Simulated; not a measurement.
C$_{2}$H$_{2}$Br: several calculations on one system

Part 1: Relaxation

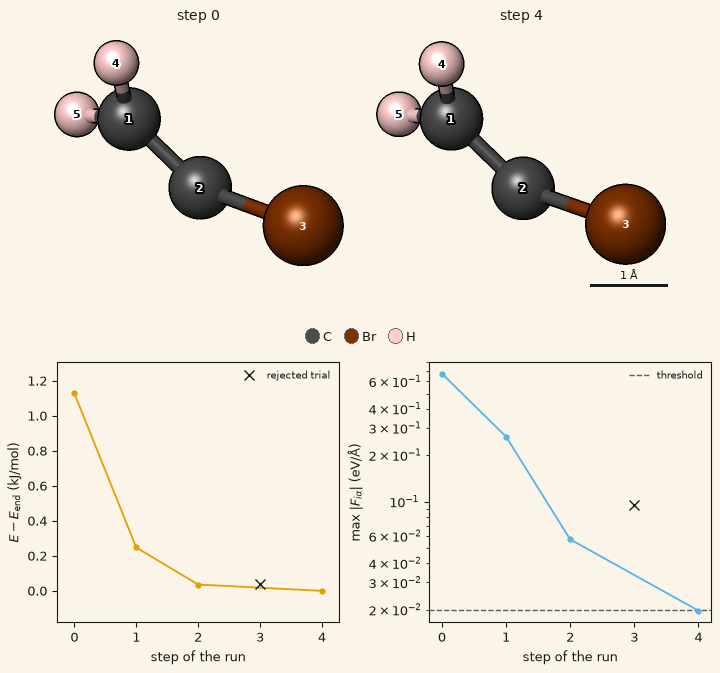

First and last geometry of a relaxation of C$_{2}$H$_{2}$Br (multiplicity 2), with the history of the run. The picture is a ball-and-stick view, seen from a free direction.

The run was meant to prepare an end point of a later path (hydrogen shift) calculation, from a guessed geometry; whether the relaxed structure still is that end point isn't judged here.

These are results of UKS BHLYP-D4/def2-SVP, not measurements.

Input
```yaml
crystal:
  periodic: [false, false, false]
  atoms:
    - { symbol: C, position_ang: [0.56369, -0.15023, -0.15594] }
    - { symbol: C, position_ang: [-0.68115, -0.35863, 0.1445] }
    - { symbol: Br, position_ang: [-2.12939, 0.65896, 0.59608] }
    - { symbol: H, position_ang: [1.03456, 0.82979, -0.19584] }
    - { symbol: H, position_ang: [1.21229, -0.9799, -0.38879] }
magnetization:
  spin_polarized: true
  initial_magnetization: 1
basis:
  gaussian: { orbitals: def2-SVP }
hamiltonian:
  xc: { name: BHLYP }
  dispersion: d4
relax:
  f_tol: 0.02
  max_steps: 50
```

Command:
```bash
dft run input.yaml --threads 2 --pin off --max-ram 3072MiB --backend cpu --events-out ev --progress --plain --runs-dir out
```

**Read the history and describe the run.**

It converged. The atom that moves furthest after the best rigid fit is H4 (0.038 Å). Largest moves by element: H 0.038 Å, Br 0.023 Å, C 0.015 Å. Among the contacts that change: C1–C2 1.297 → 1.309 Å, C1–H5 1.079 → 1.088 Å. Among the angles between lasting bonds that change: H4–C1–H5 115.1° → 117.7°, C2–C1–H4 124.6° → 122.5°. The energy falls by 1.13 kJ/mol in 3 accepted moves (4 points after the start). The largest force component goes from 0.67 to 0.02 eV/Å. The line search rejected the trial step at point 3 of the run, counted from 0.

Part 2: Relaxation

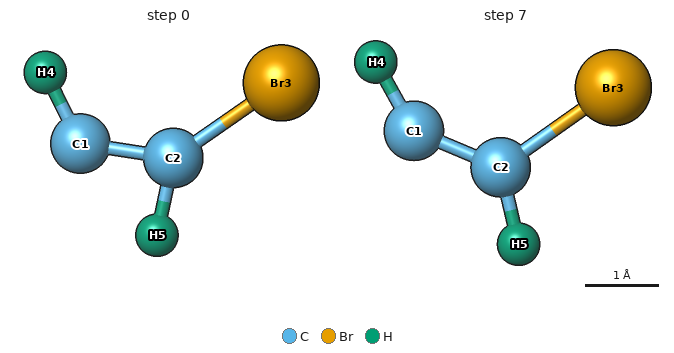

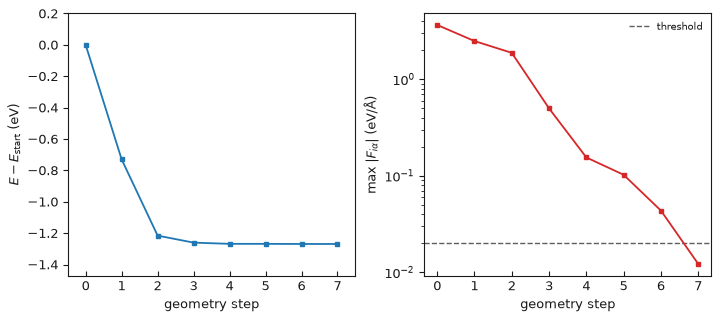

First and last geometry of a relaxation of C₂H₂Br (multiplicity 2), with the history of the run. The picture is a ball-and-stick view, seen face on.

The run was meant to prepare an end point of a later path (hydrogen shift) calculation, from a guessed geometry; whether the relaxed structure still is that end point isn't judged here.

Theory: UKS BHLYP-D4/def2-SVP. Set-up: collinear spin; force threshold 0.02 eV/Å; at most 50 steps.

### Read the history and describe the run.

It converged. The largest move after the best rigid fit is that of H5, 0.36 Å. Largest moves by element: H 0.36 Å, C 0.19 Å, Br 0.10 Å. Near-neighbour distances that change, for instance: C2–Br3 1.827 → 1.916 Å, C1–H4 1.088 → 1.079 Å. Bond angles that change, for instance: C1–C2–H5 86.2° → 125.4°, Br3–C2–H5 137.1° → 112.3°, C2–C1–H4 124.6° → 141.5°. After 7 geometry steps the energy has fallen by 1.269 eV. The largest force component goes from 3.7 to 0.012 eV/Å.

```json
{"step": "0", "E − E(0), eV": "0.0000", "largest force component, eV/Å": "3.6620"}
{"step": "1", "E − E(0), eV": "-0.7297", "largest force component, eV/Å": "2.4943"}
{"step": "2", "E − E(0), eV": "-1.2157", "largest force component, eV/Å": "1.8827"}
{"step": "3", "E − E(0), eV": "-1.2605", "largest force component, eV/Å": "0.5000"}
{"step": "4", "E − E(0), eV": "-1.2683", "largest force component, eV/Å": "0.1552"}
{"step": "5", "E − E(0), eV": "-1.2683", "largest force component, eV/Å": "0.1026"}
{"step": "6", "E − E(0), eV": "-1.2691", "largest force component, eV/Å": "0.0437"}
{"step": "7", "E − E(0), eV": "-1.2691", "largest force component, eV/Å": "0.0122"}
```

Part 3: Path

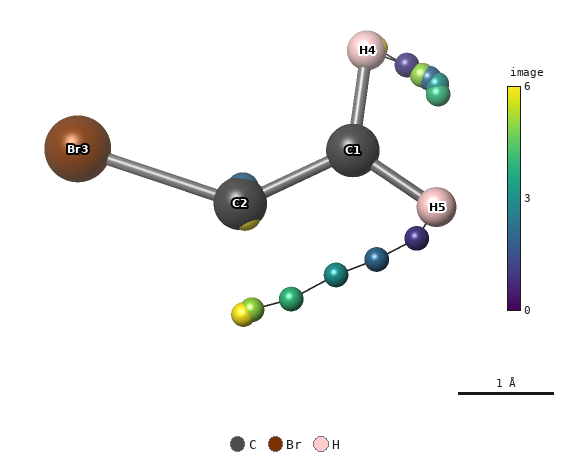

A search for the minimum-energy path of C2H2Br (multiplicity 2) by the nudged elastic band. Images are numbered from 0 (start) to 6 (end). The start is drawn whole; smaller spheres mark the moving atoms (C, H) in the later images, joined by lines and coloured by the number of the image. A ball-and-stick model, seen at a tilt.

Theory: UKS BHLYP-D4/def2-SVP. Set-up: 5 movable images; climbing image; force threshold 0.05 eV/Å; iteration limit 60; starting path through a guess of the saddle point.

Describe the path and its energy.

A hydrogen atom shifts from one atom to another. Breaking: C1–H5 (1.09 → 1.34 at the top → 2.12 Å). Forming: C2–H5 (2.08 → 1.24 at the top → 1.08 Å). The highest point, image 3, lies 2.28 eV above the start and 2.16 eV above the end; the end is at +0.11 eV relative to the start. The band converged in 11 iterations, with a climbing image at the top.

Wall-clock times with 5 atoms in the input: BHLYP-D4/def2-SVP relaxation (2 runs), 8.7 to 13 s each; BHLYP-D4/def2-SVP path search, 90 s. They ran on 2 threads of Arm Neoverse V2. The times give a sense of scale, and aren't a controlled comparison. The hosts were shared, so the times are rough. The program was a development build.
